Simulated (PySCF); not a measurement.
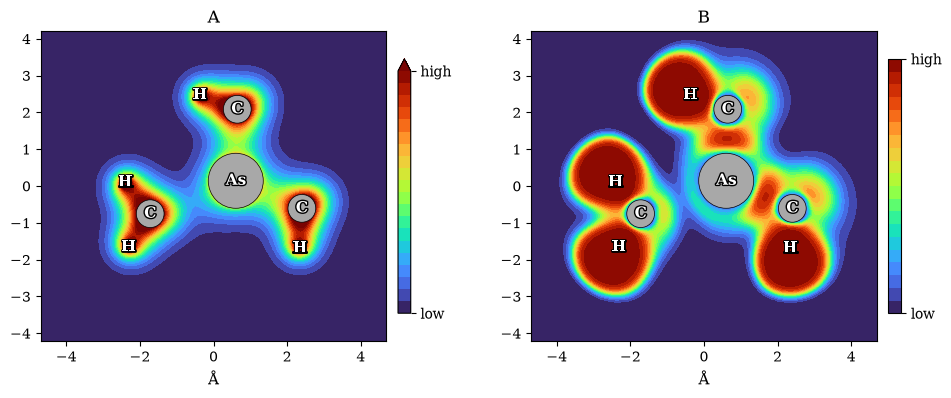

C$_{5}$H$_{12}$As (SMILES C[As+]1(C)CCC1) (charge +1): 2 fields on the plane of atoms H15, C5 and H16, with unlabelled colour scales. Grey discs cover the atomic cores.

Geometry: GFN2-xTB.

Theory: PySCF, PBE0/pcSseg-1 As:x2c-TZVPall-2c, SCF density, gas phase, X2C.

```xyz
18

C    -1.1558    1.8540   -0.7730
As   -0.4235    0.1981   -0.0597
C    -1.8260   -0.9677    0.6102
C     0.9881   -0.7130   -1.0718
C     1.8427   -0.7967    0.2165
C     1.1698    0.2984    1.0796
H    -1.8710    1.6223   -1.5662
H    -0.3447    2.4641   -1.1763
H    -1.6632    2.4003    0.0262
H    -1.3749   -1.8726    1.0229
H    -2.3895   -0.4515    1.3913
H    -2.5029   -1.2358   -0.2046
H     1.4251   -0.0461   -1.8185
H     0.7558   -1.6701   -1.5400
H     1.7257   -1.7753    0.6862
H     2.9064   -0.6301    0.0496
H     1.6615    1.2685    0.9771
H     1.0678    0.0595    2.1388
```

The panels show electron density and electron localisation function in some order. Assign them.

Answer. Panel A: electron density. Panel B: electron localisation function. From the grid: C–As (1.94 Å): ρ at the midpoint is about 0.99 e/Å³; the ELF peaks at about 0.90 between the atoms (a shared electron pair). C–H (1.09 Å): the density is about 2 e/Å³ at the midpoint; the ELF climbs to about 1 towards the hydrogen, as it does in any bond to H; an ordinary covalent bond to hydrogen.

Cost: the PBE0/pcSseg-1 As:x2c-TZVPall-2c NMR shielding run behind this (18 atoms in its input) took 2.3 min of wall time on one thread of Arm Neoverse V2, with a peak memory of 1.3 GiB. The host was shared, so the time is rough.
